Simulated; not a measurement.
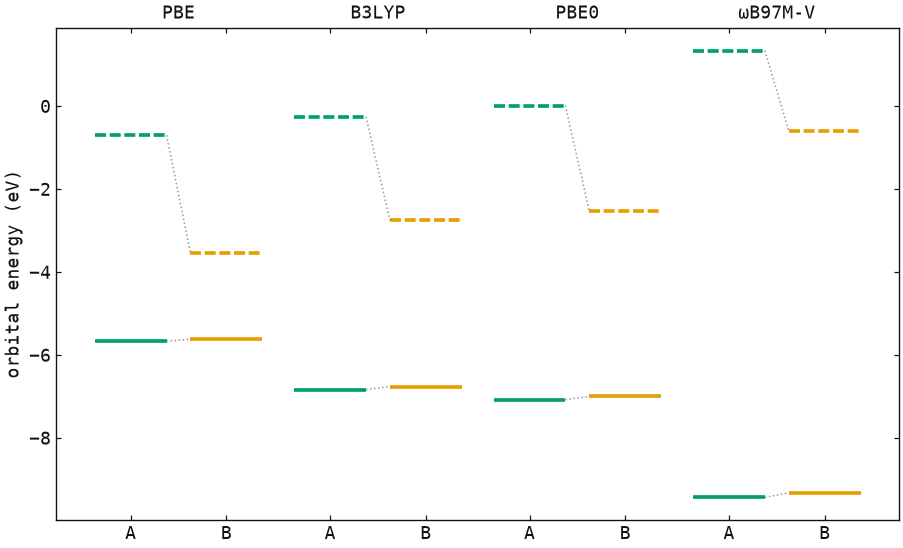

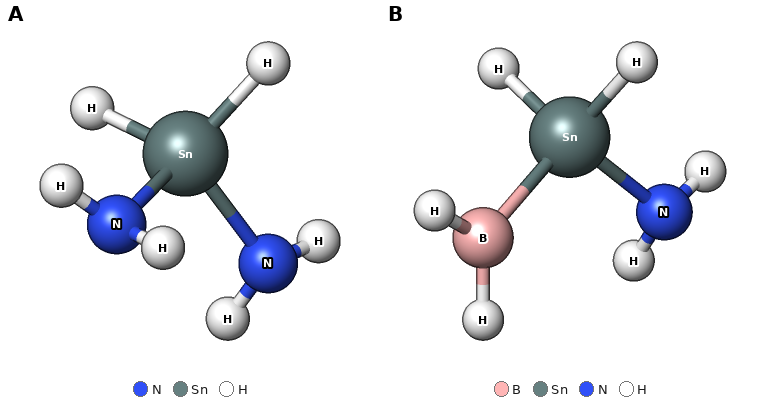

One change: A, SnN₂H₆ (SMILES [NH2][SnH2][NH2]), becomes B, BSnNH₆ (SMILES [BH2][SnH2][NH2]). NH₂ on Sn is replaced by BH₂. HOMO (solid) and LUMO (dashed) computed in def2-TZVPP at PBE0-D4/def2-TZVP geometries, both minima by their frequencies, gas phase. Empty levels above zero depend strongly on the basis.

> What does the change do to HOMO and LUMO?

PBE: the HOMO rises by 0.05 eV, the LUMO falls by 2.84 eV, and the separation goes from 4.97 to 2.07 eV. B3LYP: the HOMO rises by 0.08 eV, the LUMO falls by 2.50 eV, and the separation goes from 6.58 to 4.01 eV. PBE0: the HOMO rises by 0.08 eV, the LUMO falls by 2.56 eV, and the separation goes from 7.09 to 4.46 eV. ωB97M-V: the HOMO rises by 0.11 eV, the LUMO falls by 1.93 eV, and the separation goes from 10.77 to 8.73 eV.

> Do the functionals agree on the effect?

They agree on the direction for both levels; the HOMO shift lies between 0.05 and 0.11 eV and the LUMO shift between −2.84 and −1.93 eV, while the separations themselves differ by up to 6.7 eV between functionals.

Known limits of this run: core potentials past krypton; spin-orbit coupling is left out, and with Sn it can shift these values.
